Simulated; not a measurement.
# H$_{6}$N$_{2}$Si: what the fields show

The calculation's input:

```
crystal:
  periodic: [false, false, false]
  atoms:
    - { symbol: Si, position_ang: [0.0, 0.0, 0.0] }
    - { symbol: "N", position_ang: [1.1383, 0.0, 1.6687] }
    - { symbol: H, position_ang: [0.2613, -0.2713, 2.1987] }
    - { symbol: H, position_ang: [2.0153, 0.2713, 2.1987] }
    - { symbol: H, position_ang: [1.6341, 0.0, 0.2923] }
    - { symbol: H, position_ang: [-0.6877, 1.1914, -0.4862] }
    - { symbol: "N", position_ang: [-0.8572, -1.4851, -0.6061] }
    - { symbol: H, position_ang: [-1.3922, -2.1014, 0.0704] }
    - { symbol: H, position_ang: [-0.8219, -1.7344, -1.6357] }
basis:
  gaussian: { orbitals: def2-SVP }
hamiltonian:
  xc: b3lyp
relax:
  f_tol: 0.15
  max_steps: 25
  restrain:
    - { distance: [1, 4], at: 2.26, k: 30.0 }
    - { distance: [0, 1], at: 1.82, k: 30.0 }
    - { distance: [0, 4], at: 1.46, k: 30.0 }
output:
  orbitals: {}
```

Launched as:

```sh
dft run input.yaml --threads 1 --pin off --max-ram 2048MiB --backend cpu --events-out ev --progress --plain --runs-dir out
```

The fields are those of the run's last geometry, not of the input's.

Not at a stationary point (largest force 1.5 eV/Å).

All numbers below come from RKS B3LYP/def2-SVP.

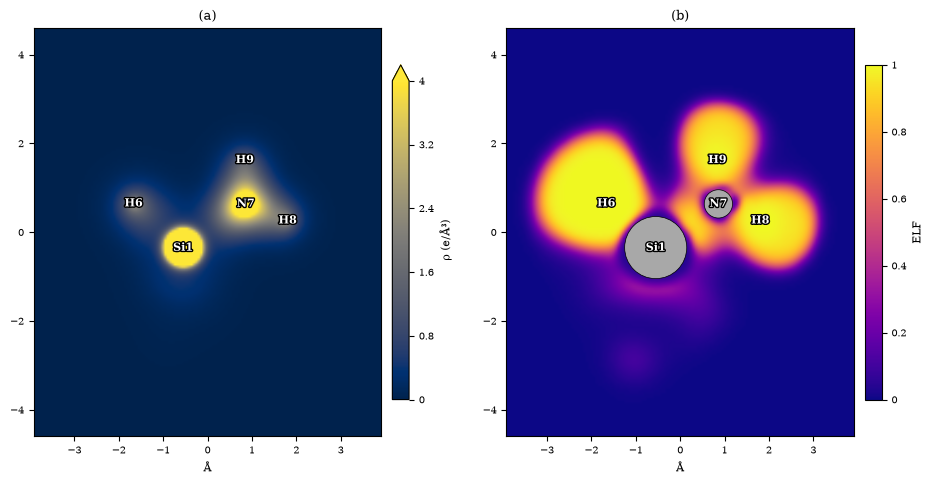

Figure 1. (a) total electron density; (b) ELF on the plane of atoms Si1, N7 and H8. Grey discs cover the atomic cores in the ELF map.

### Interpret the plot.

The plane passes through Si, H and N nuclei.
Si–N (1.72 Å): ρ is about 1.1 e/Å³ halfway; the ELF peaks at about 0.90 between the atoms; a polar covalent bond.
N–H (1.01 Å): ρ at the midpoint is about 2.7 e/Å³; the ELF climbs to about 1 towards the hydrogen, as it does in any bond to H (an ordinary covalent bond to hydrogen).

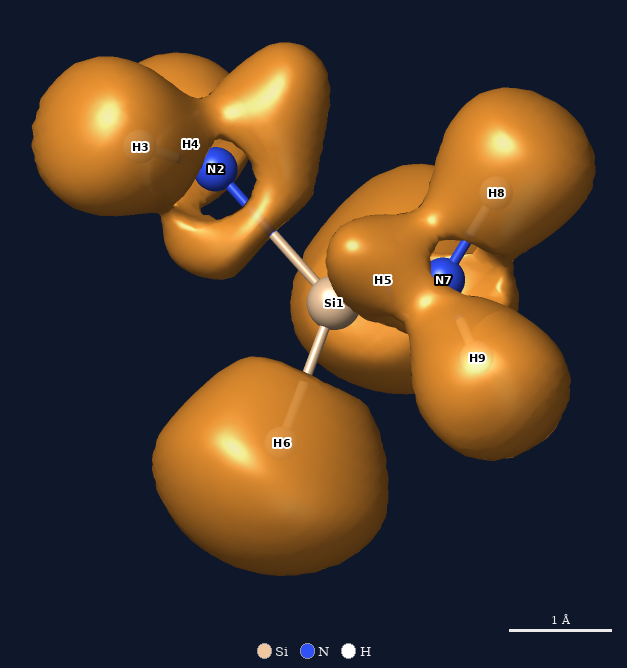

Figure 2. Isosurface of the electron localisation function at 0.8 (orange), seen at an oblique angle. Only the valence region is drawn (cores and ρ < 0.01 e/Å³ removed).

### What do the ELF domains correspond to?

At this value the surface marks out two regions around hydrogen nuclei and two joined regions spread over several atoms (H, N), in which their bonds and any lone pairs are merged.

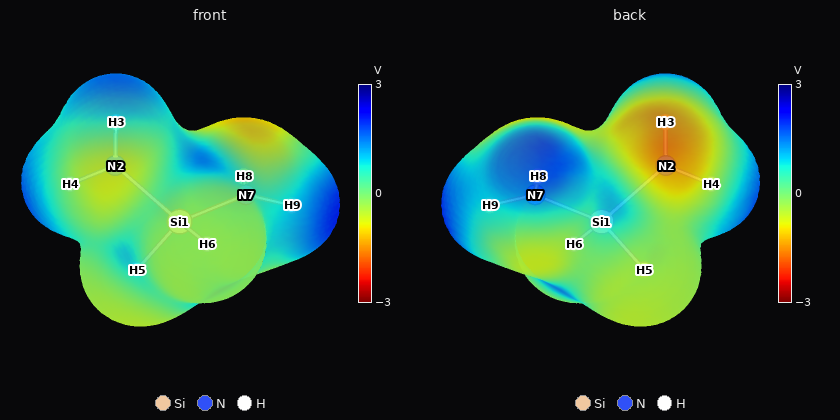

Figure 3. The molecular electrostatic potential painted on the density surface at 0.004 e/bohr³, seen from the front and from behind; the colour scale runs from red (negative) to blue (positive).

### Which sites attract a positive test charge, and which a negative one?

A positive charge is drawn to the negative regions and a negative charge to the positive ones. The most negative region (about −1.6 V) lies over N2, the most positive (about +2.0 V) over H9. N2 is a likely acceptor of a hydrogen bond.

Cost: the B3LYP/def2-SVP relaxation behind this (9 atoms in its input) needed 29 s of wall time on one thread of AMD EPYC 7R43 (Zen 3), with a peak memory of 0.15 GiB. The host was shared with other jobs. The program was a development build.
